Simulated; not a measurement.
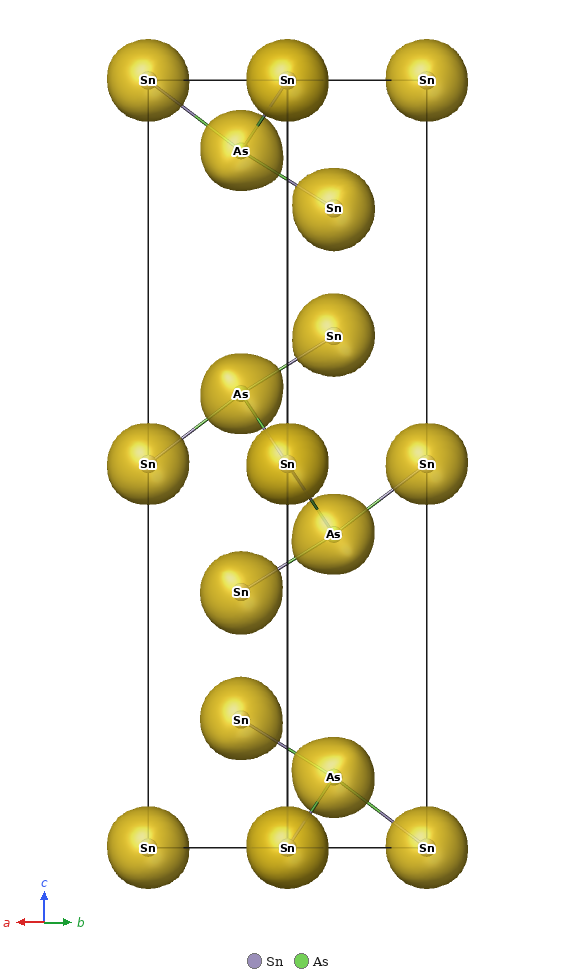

Sn3As2. Isosurface of the valence charge density (pseudo) at 0.4 e/Å³ (yellow), seen along [110]. Sticks mark near contacts.

Space group P6₃/mmc; a cell that goes back to a database of computed crystals (as listed there, or changed since), not necessarily the ambient phase; a generated structure, not necessarily the stable one.

Theory: DFT PBE, scalar-relativistic, plane waves, PAW.

Q: Which contacts does the surface bridge?

A: At this value the density breaks into separate islands; it holds about 80 % of the electrons treated as valence (semicore included). It bridges none of the near contacts. It is pinched off along the shortest Sn–As (2.81 Å) and Sn–As (3.00 Å) contacts. On the grid the lowest density along these lines, outside the cores, is 0.32 e/Å³ (Sn–As, 2.81 Å) and 0.23 e/Å³ (Sn–As, 3.00 Å).

Run time: the PBE single point behind this (10 atoms in its input) took 2.6 min of wall time on one thread of Intel Xeon 6975P-C (Granite Rapids), with a peak memory of 2 GiB. The host was shared, and the program was a development build.
